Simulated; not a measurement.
# AlB2/SiC/AlB2 under bias, part 2 of 3

What current flows through AlB2/SiC/AlB2, and is the curve linear and symmetric? Both electrodes are AlB2 AlB2(0001); the barrier is SiC zinc blende(111) (whole bilayers). In the first transport cell, after relaxation, the nearest pair of electrode and barrier is B–Si at 2.82 Å, along the normal, too long for a bond, at the lower face and B–Si at 2.72 Å, at a slant, too long for a bond, at the upper one. A gap without bonds adds to the barrier. All share a net of side 3.01 Å, which strains the lower electrode by +0.0 % and the barrier by -2.8 %, against typed lattice constants near PBE's.

PBE DFT, plane waves, PAW files (the session's first sound run).

So far. Step 2 (Relaxation): The largest force component on a free atom ends at 0.024 eV/Å. At one or more of this run's solves the program warned of density in the dipole ramp over its bound, where dipole, forces and levels can be off.

## Step 3: The voltage sweep

This step: PBE DFT, plane waves, PAW files; current against voltage, self-consistent between two reservoirs.

System of this step: AlB2/SiC/AlB2. The cell holds 52 atoms: 32 B, 14 Al, 3 C and 3 Si. Its edges and angles: a = 3.010 Å, b = 3.010 Å, c = 69.823 Å, α = 90.0°, β = 90.0°, γ = 120.0°. Regions: left electrode, 23 atoms (16 B and 7 Al); barrier, 6 atoms (3 C and 3 Si); right electrode, 23 atoms (16 B and 7 Al). Vacuum lies along c.

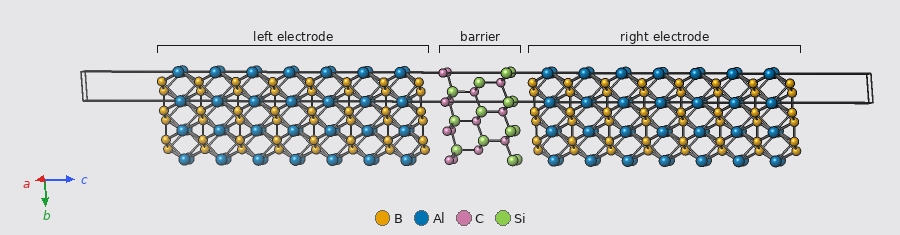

The cell of this step (boron orange, aluminium blue, carbon pink, silicon green). Bonds to atoms that aren't drawn are left out. 1×3×1 cells are drawn. Some periodic images of atoms are drawn too.

Under bias the potential drop changes the barrier, so density and potential are solved anew at each voltage between two reservoirs. The leads must hold the reservoirs as well as the screening charge.

The input, input.yaml:

```yaml
crystal:
  lattice:
    - [3.01, 0.0, 0.0]
    - [-1.505, 2.6067364654, 0.0]
    - [0.0, 0.0, 69.8234690238]
  atoms:
    - { symbol: B, position: [0.33333333, 0.66666667, 0.1002528247] }
    - { symbol: B, position: [0.66666667, 0.33333333, 0.1002528247] }
    - { symbol: Al, position: [0.0, 0.0, 0.1237918519] }
    - { symbol: B, position: [0.33333333, 0.66666667, 0.1473308792] }
    - { symbol: B, position: [0.66666667, 0.33333333, 0.1473308792] }
    - { symbol: Al, position: [0.0, 0.0, 0.1708699064] }
    - { symbol: B, position: [0.33333333, 0.66666667, 0.1944089337] }
    - { symbol: B, position: [0.66666667, 0.33333333, 0.1944089337] }
    - { symbol: Al, position: [0.0, 0.0, 0.2179479609] }
    - { symbol: B, position: [0.33333333, 0.66666667, 0.2414869882] }
    - { symbol: B, position: [0.66666667, 0.33333333, 0.2414869882] }
    - { symbol: Al, position: [0.0, 0.0, 0.2650260154] }
    - { symbol: B, position: [0.33333333, 0.66666667, 0.2885650427] }
    - { symbol: B, position: [0.66666667, 0.33333333, 0.2885650427] }
    - { symbol: Al, position: [0.0, 0.0, 0.3121040699] }
    - { symbol: B, position: [0.33333333, 0.66666667, 0.3356430971] }
    - { symbol: B, position: [0.66666667, 0.33333333, 0.3356430971] }
    - { symbol: Al, position: [0.0, 0.0, 0.3591821244] }
    - { symbol: B, position: [0.33333333, 0.66666667, 0.3827211516] }
    - { symbol: B, position: [0.66666667, 0.33333333, 0.3827211516] }
    - { symbol: Al, position: [0.0, 0.0, 0.4062601789] }
    - { symbol: B, position: [0.33333333, 0.66666667, 0.4271261403] }
    - { symbol: B, position: [0.66666667, 0.33333333, 0.4273793195] }
    - { symbol: C, position: [0.0, 0.0, 0.4607506454] }
    - { symbol: Si, position: [0.33333333, 0.66666667, 0.4675049883] }
    - { symbol: C, position: [0.33333333, 0.66666667, 0.495348468] }
    - { symbol: Si, position: [0.66666667, 0.33333333, 0.5043425999] }
    - { symbol: C, position: [0.66666667, 0.33333333, 0.5316778595] }
    - { symbol: Si, position: [0.0, 0.0, 0.5413971537] }
    - { symbol: B, position: [0.33333333, 0.66666667, 0.571329025] }
    - { symbol: B, position: [0.66666667, 0.33333333, 0.5721549118] }
    - { symbol: Al, position: [0.0, 0.0, 0.5937398211] }
    - { symbol: B, position: [0.33333333, 0.66666667, 0.6172788484] }
    - { symbol: B, position: [0.66666667, 0.33333333, 0.6172788484] }
    - { symbol: Al, position: [0.0, 0.0, 0.6408178756] }
    - { symbol: B, position: [0.33333333, 0.66666667, 0.6643569029] }
    - { symbol: B, position: [0.66666667, 0.33333333, 0.6643569029] }
    - { symbol: Al, position: [0.0, 0.0, 0.6878959301] }
    - { symbol: B, position: [0.33333333, 0.66666667, 0.7114349573] }
    - { symbol: B, position: [0.66666667, 0.33333333, 0.7114349573] }
    - { symbol: Al, position: [0.0, 0.0, 0.7349739846] }
    - { symbol: B, position: [0.33333333, 0.66666667, 0.7585130118] }
    - { symbol: B, position: [0.66666667, 0.33333333, 0.7585130118] }
    - { symbol: Al, position: [0.0, 0.0, 0.7820520391] }
    - { symbol: B, position: [0.33333333, 0.66666667, 0.8055910663] }
    - { symbol: B, position: [0.66666667, 0.33333333, 0.8055910663] }
    - { symbol: Al, position: [0.0, 0.0, 0.8291300936] }
    - { symbol: B, position: [0.33333333, 0.66666667, 0.8526691208] }
    - { symbol: B, position: [0.66666667, 0.33333333, 0.8526691208] }
    - { symbol: Al, position: [0.0, 0.0, 0.8762081481] }
    - { symbol: B, position: [0.33333333, 0.66666667, 0.8997471753] }
    - { symbol: B, position: [0.66666667, 0.33333333, 0.8997471753] }
kpoints:
  mp_grid: { grid: [12, 12, 1] }
scf:
  occupations: { method: fermi_dirac, width: 0.1 }
  max_iter: 150
hamiltonian:
  xc: pbe
output:
  current_voltage:
    bias: [0.5, 0.8, -0.5, -0.8]
    kmesh: [24, 24]
    leads: [[9, 12], [40, 43]]
    electrode_ends: [22, 29]
  write_potential: true
  write_density: true
  volumetric_format: npy
  elf: true
```

Launch:

```bash
> dft run input.yaml --threads 4 --pin off --max-ram 16384MiB --backend cpu --events-out ev --progress --plain --runs-dir out
```

Numbers of over 12 decimals in the logs are rounded to 6 here.

Log:

```text
[...]
Crystal: 52 atoms, lattice volume = 547.854 Å³
Basis set: ecut = 420 eV, 10337 PW (Γ)
Bands: 133, of which v1, the nominal top of the filled ones, is band 81 counted from 1 (80 counted from 0)
Symmetry: 6 space group operations
[...]
k-points: 19 of 144 (time reversal used)
[...]
SCF iter   1: F=—  HF=-15172.018561 eV  |F-HF|=—  |Δ(HF+E_count)|=         —  Δρ=6.68e-3  dr2=3.56e1  ethr=1.77e-3  ⟨swp⟩=8.8  Hψ=15556  notcnv=0  defer=330
[...]
SCF iter   9: F=-15171.741324 eV  HF=-15171.741324 eV  |F-HF|=5.68e-9  |Δ(HF+E_count)|=  3.40e-10  Δρ=1.24e-6  dr2=9.65e-9  ethr=6.17e-11  ⟨swp⟩=20.5  Hψ=15196  notcnv=0
SCF 1 converged in 9 iterations: F = -15171.741324 eV  dr2 = 9.65e-9
[...]
bias +0 V, iteration  1: dr2 6.78e-2 eV, mean Fermi level 8.1601 eV
bias +0 V, iteration  2: dr2 2.19e-3 eV, mean Fermi level 8.1612 eV
bias +0 V, iteration  3: dr2 6.52e-5 eV, mean Fermi level 8.1604 eV
bias +0 V, iteration  4: dr2 7.69e-6 eV, mean Fermi level 8.1607 eV
bias +0 V, iteration  5: dr2 1.15e-6 eV, mean Fermi level 8.1607 eV
bias +0 V, iteration  6: dr2 2.77e-7 eV, mean Fermi level 8.1607 eV
bias +0 V, iteration  7: dr2 4.50e-8 eV, mean Fermi level 8.1607 eV
bias +0.5 V, iteration  1: dr2 7.38e1 eV, mean Fermi level 8.1166 eV
bias +0.5 V, iteration  2: dr2 9.11e-1 eV, mean Fermi level 8.1618 eV
bias +0.5 V, iteration  3: dr2 2.42e-2 eV, mean Fermi level 8.1582 eV
bias +0.5 V, iteration  4: dr2 2.12e-4 eV, mean Fermi level 8.1580 eV
bias +0.5 V, iteration  5: dr2 5.50e-5 eV, mean Fermi level 8.1576 eV
bias +0.5 V, iteration  6: dr2 4.30e-5 eV, mean Fermi level 8.1574 eV
bias +0.5 V, iteration  7: dr2 7.44e-7 eV, mean Fermi level 8.1575 eV
bias +0.5 V, iteration  8: dr2 6.78e-8 eV, mean Fermi level 8.1575 eV
bias +0.8 V, iteration  1: dr2 1.80e-2 eV, mean Fermi level 8.1554 eV
bias +0.8 V, iteration  2: dr2 1.26e-3 eV, mean Fermi level 8.1557 eV
bias +0.8 V, iteration  3: dr2 1.56e-4 eV, mean Fermi level 8.1550 eV
bias +0.8 V, iteration  4: dr2 4.58e-6 eV, mean Fermi level 8.1552 eV
bias +0.8 V, iteration  5: dr2 1.90e-6 eV, mean Fermi level 8.1552 eV
bias +0.8 V, iteration  6: dr2 1.88e-7 eV, mean Fermi level 8.1552 eV
bias +0.8 V, iteration  7: dr2 2.42e-8 eV, mean Fermi level 8.1552 eV
bias -0.5 V, iteration  1: dr2 3.97e-2 eV, mean Fermi level 8.1664 eV
bias -0.5 V, iteration  2: dr2 7.80e-4 eV, mean Fermi level 8.1656 eV
bias -0.5 V, iteration  3: dr2 1.17e-4 eV, mean Fermi level 8.1659 eV
bias -0.5 V, iteration  4: dr2 1.82e-5 eV, mean Fermi level 8.1659 eV
bias -0.5 V, iteration  5: dr2 1.47e-6 eV, mean Fermi level 8.1659 eV
bias -0.5 V, iteration  6: dr2 1.52e-7 eV, mean Fermi level 8.1659 eV
bias -0.5 V, iteration  7: dr2 1.72e-7 eV, mean Fermi level 8.1659 eV
bias -0.5 V, iteration  8: dr2 6.64e-8 eV, mean Fermi level 8.1659 eV
bias -0.8 V, iteration  1: dr2 8.93e-2 eV, mean Fermi level 8.1730 eV
bias -0.8 V, iteration  2: dr2 3.77e-3 eV, mean Fermi level 8.1716 eV
bias -0.8 V, iteration  3: dr2 8.64e-4 eV, mean Fermi level 8.1711 eV
bias -0.8 V, iteration  4: dr2 4.63e-5 eV, mean Fermi level 8.1709 eV
bias -0.8 V, iteration  5: dr2 7.44e-6 eV, mean Fermi level 8.1707 eV
bias -0.8 V, iteration  6: dr2 4.70e-6 eV, mean Fermi level 8.1707 eV
bias -0.8 V, iteration  7: dr2 7.01e-7 eV, mean Fermi level 8.1707 eV
bias -0.8 V, iteration  8: dr2 1.09e-7 eV, mean Fermi level 8.1707 eV
bias -0.8 V, iteration  9: dr2 1.10e-8 eV, mean Fermi level 8.1707 eV
transmission: 262 of 2562 steps passed
transmission: 514 of 2562 steps passed
[...]
transmission: 2562 of 2562 steps passed
WARN: The output density's exchange-correlation potential varies sharply where the density is thin. Do not read a vacuum level from v_tot or v_xc, or from such a field of the output density. On a cell that repeats whose density bears no net charge and no dipole along the vacuum's axis use v_es (v_loc + v_h of the components); under efield.dipole_correction with no amplitude use v_es + v_field, which holds any externa [...]
SCF converged after 9 iterations
Free energy (F): -15171.741324 eV
[...]
Internal energy: -15171.460951 eV  (E = F + TS)
E sigma→0 (E₀):  -15171.601138 eV
Entropy (-TS):   -0.280373 eV (-5.392 meV/atom)
Fermi energy:    8.159177 eV
[...]
--- Band table (eV; the first three rows and the last of 19) ---
  k-point 0: bands = [... 77 lower, 9.0744, 9.3008, 9.6079, 10.6202, 11.1263, 11.6249, 11.6249, 11.6269, ... 48 higher]
  k-point 1: bands = [... 77 lower, 8.7558, 9.3927, 9.6971, 10.6815, 11.1800, 11.5194, 11.5222, 11.6655, ... 48 higher]
  k-point 2: bands = [... 77 lower, 8.7080, 9.6645, 9.9698, 10.8039, 11.0424, 11.0508, 11.1392, 11.1573, ... 48 higher]
  k-point 18: bands = [... 77 lower, 6.7312, 6.7568, 6.7968, 6.8047, 7.0913, 7.3047, 7.4727, 7.5780, ... 48 higher]
--- Current–voltage curve ---
  leads      : [9, 12] from 7.00 to 28.37 and [40, 43] from 41.46 to 62.82 Å, reservoirs outside 20.60 and 49.23
  electrodes : end at 29.84 and 39.89 Å
  density    : 163 bands, filled at a thermal energy of 1.000e-1 eV; current at 300 K
  bias (V)   current (A)   every other point   every other energy   edges, levels   drop (V)   electrons moved   misfit (meV)   iterations
        +0      0.0000e0            0.0000e0             0.0000e0        0.0000e0     +0.000            0.00e0           50.8   7
      +0.5     5.2763e-6           5.1824e-6            5.2718e-6      2.7850e-11     +0.431          -1.00e-3           46.9   8
[...]
-0.5    -4.3716e-6          -4.3236e-6           -4.3680e-6      1.9967e-12     -0.447           7.22e-4           46.8   8
      -0.8    -4.3791e-6          -4.2145e-6           -4.3773e-6      2.9420e-11     -0.732           7.26e-4           44.2   9
  At 0 V the conductance is 1.3064e-5 S, 1.6649e14 S/m².
  At 0.8 V, more electrons lie in bound states, which couple to no lead and are filled by their side, than have moved since 0 V: before a thin film that holds them the field can be low. See output.current_voltage.electrode_ends.
```

The job ended after 21 min (4 threads of Arm Neoverse V1, shared host; peak memory 3.4 GiB).

The column dr2 measures how far the density is from self-consistency, as an energy; F and HF (Harris–Foulkes) agree once it is small.

This step gave:

```yaml
free_energy: -15171.7413 eV
fermi_energy: 8.159 eV
conductance_at_zero_bias: 1.66e14 S/m²
```

Checks by voltage:

```
bias (V)  current density (ampere/m²)  current on every other mesh point (ampere)  drop across the junction (V)  electrons moved  electrons in bound states  misfit, lower lead (eV)  misfit, upper lead (eV)  iterations
    -0.8                     -5.58e13                                    -4.21e-6                       -0.7321          7.26e-4                    2.04e-4                  0.04425                  0.02363           9
    -0.5                     -5.57e13                                    -4.32e-6                       -0.4471          7.22e-4                    1.27e-4                  0.04683                  0.02795           8
       0                            0                                           0                             0                0                          0                  0.05079                  0.03406           7
     0.5                      6.72e13                                     5.18e-6                        0.4312        -0.001001                    2.76e-4                  0.04686                  0.03284           8
     0.8                      9.14e13                                     7.14e-6                        0.6962         -1.95e-4                    6.88e-4                  0.04625                  0.03287           7
```

Cell area 7.846 Å^2. Current through one cell against bias:

```
bias (V)  current through one cell (μA)
  -0.800                          -4.38
  -0.500                          -4.37
   0.000                              0
   0.500                           5.28
   0.800                           7.17
```

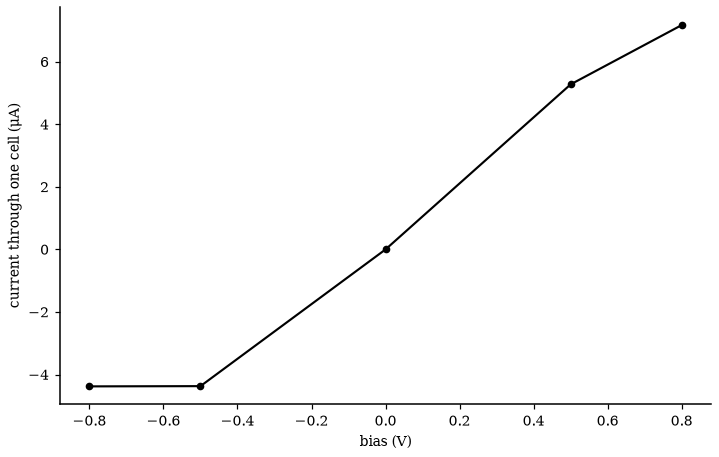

Current through one cell, plotted against bias.

Bias 0 V. Table of transmission and channels, zone mean by energy, zero at the mean Fermi level:

```
energy (eV)  transmission  channels, left  channels, right
     -0.259         0.102           0.965            0.965
     -0.233         0.108           0.944            0.944
     -0.207         0.114           0.955            0.976
     -0.181         0.124           0.976            0.976
     -0.155         0.132           0.997            0.997
     -0.129         0.137           0.997             1.03
     -0.103         0.140            1.03             1.03
     -0.078         0.144            1.03             1.03
     -0.052         0.150            1.03             1.03
     -0.026         0.161            1.03             1.04
      0.000         0.171            1.04             1.04
      0.026         0.173            1.04             1.04
      0.052         0.181            1.04             1.06
      0.078         0.194            1.06             1.06
      0.103         0.219            1.07             1.09
      0.129         0.242            1.09             1.09
      0.155         0.242            1.09             1.11
      0.181         0.231            1.11             1.11
      0.207         0.204            1.11             1.11
      0.233         0.180            1.11             1.11
      0.259         0.170            1.10             1.10
```

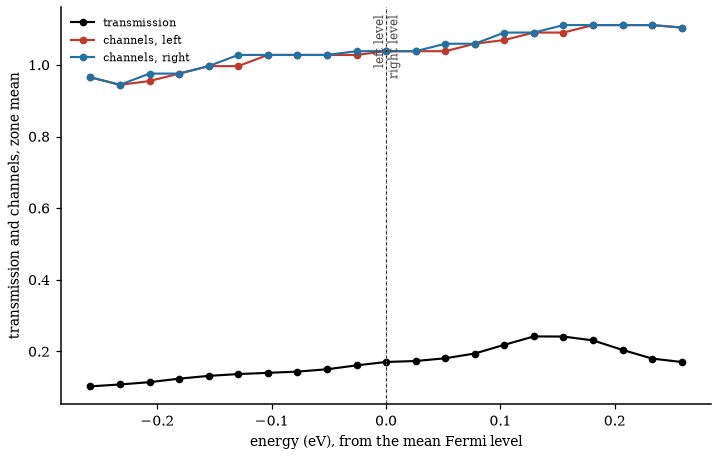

Transmission and channels, zone mean, plotted against energy.

Bias 0.8 V. The transmission and channels, zone mean by energy, zero at the mean Fermi level:

```
energy (eV)  transmission  channels, left  channels, right
     -0.595         0.125           0.790            0.965
     -0.491        0.0919           0.807            0.997
     -0.388        0.0586           0.797             1.03
     -0.310        0.0505           0.819             1.04
     -0.207        0.0528           0.840             1.09
     -0.103        0.0739           0.861             1.11
      0.000         0.105           0.872             1.15
      0.103         0.132           0.965             1.19
      0.207         0.158           0.997             1.24
      0.310         0.204            1.03             1.27
      0.388         0.247            1.04             1.30
      0.465         0.289            1.09             1.34
      0.491         0.275            1.09             1.34
      0.595         0.146            1.11             1.38
```

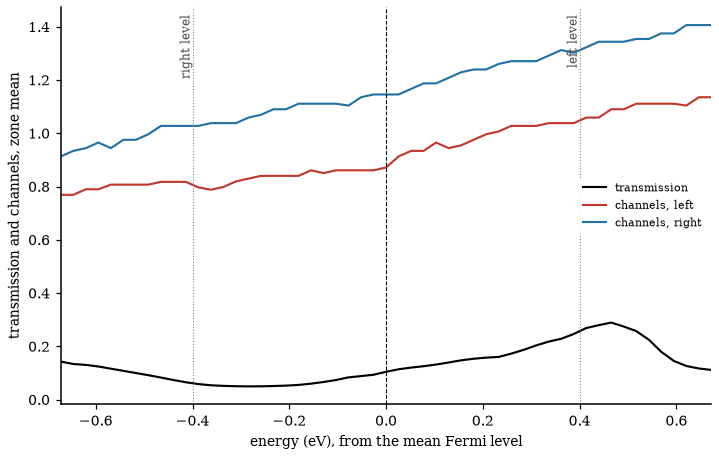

Transmission and channels, zone mean, plotted against energy.

Bias -0.8 V. The transmission and channels, zone mean by energy, zero at the mean Fermi level:

```
energy (eV)  transmission  channels, left  channels, right
     -0.595        0.0826           0.944            0.790
     -0.491         0.106            1.01            0.807
     -0.388         0.109            1.04            0.818
     -0.336         0.118            1.04            0.799
     -0.310         0.109            1.04            0.819
     -0.207         0.110            1.09            0.840
     -0.155         0.131            1.11            0.861
     -0.103         0.105            1.10            0.861
      0.000        0.0546            1.15            0.872
      0.103        0.0372            1.19            0.965
      0.207        0.0319            1.26            0.997
      0.310        0.0345            1.29             1.03
      0.362        0.0422            1.29             1.04
      0.388        0.0277            1.32             1.04
      0.491        0.0240            1.36             1.09
      0.595        0.0224            1.39             1.11
```

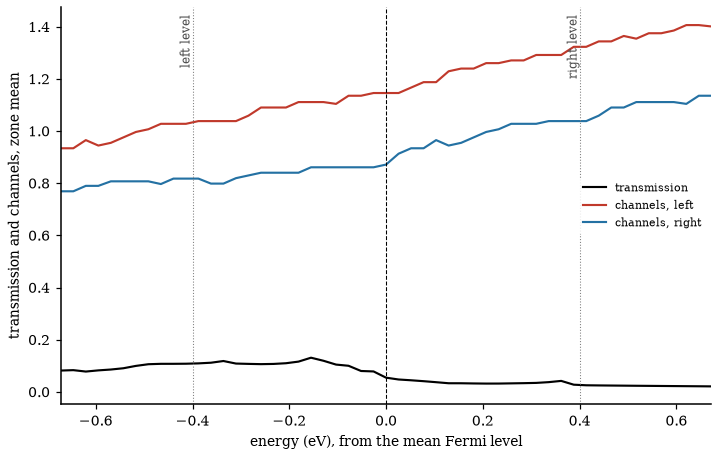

Transmission and channels, zone mean against energy.

The Hartree potential energy less that at 0 V, planar mean by z:

```
z (Å)  0.5 V (eV)  0.8 V (eV)  -0.5 V (eV)  -0.8 V (eV)
    0    -0.00496    -0.00788      0.00354      0.00836
    5       0.205       0.328       -0.202       -0.322
   10       0.241       0.386       -0.241       -0.385
   15       0.235       0.376       -0.234       -0.377
   20       0.217       0.350       -0.215       -0.351
   25       0.210       0.341       -0.224       -0.367
   30       0.204       0.342       -0.213       -0.357
   35      0.0477      0.0645      -0.0594       -0.102
   40      -0.220      -0.350        0.215        0.352
   45      -0.218      -0.353        0.222        0.365
   50      -0.213      -0.344        0.230        0.379
   55      -0.241      -0.390        0.245        0.398
   60      -0.243      -0.392        0.248        0.400
   65      -0.203      -0.327        0.207        0.334
```

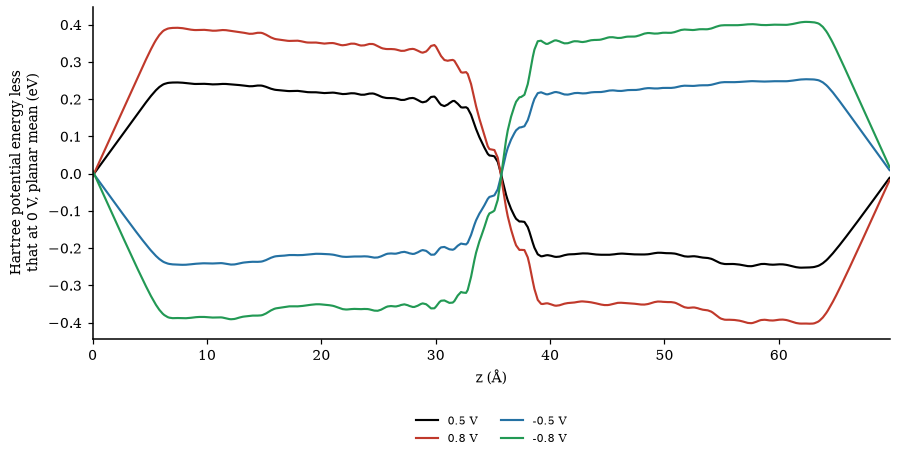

Hartree potential energy less that at 0 V, planar mean against z.

All 5 points reached self-consistency. On every other mesh point the currents change by up to 4 %. The leads' potential repeats within 51 meV, on the large side, so longer leads could move the currents.

(Continued in part 3 of 3.)

[Logs are printed without paths, hosts, clocks, repeated set-up lines and the standing remarks that a program may print on its own settings, such as how far it seeks lower states.]

[Hosts, paths, dates, database ids (printed as entryN), source tags and the programs' standing remarks are cut or masked in the printed files.]
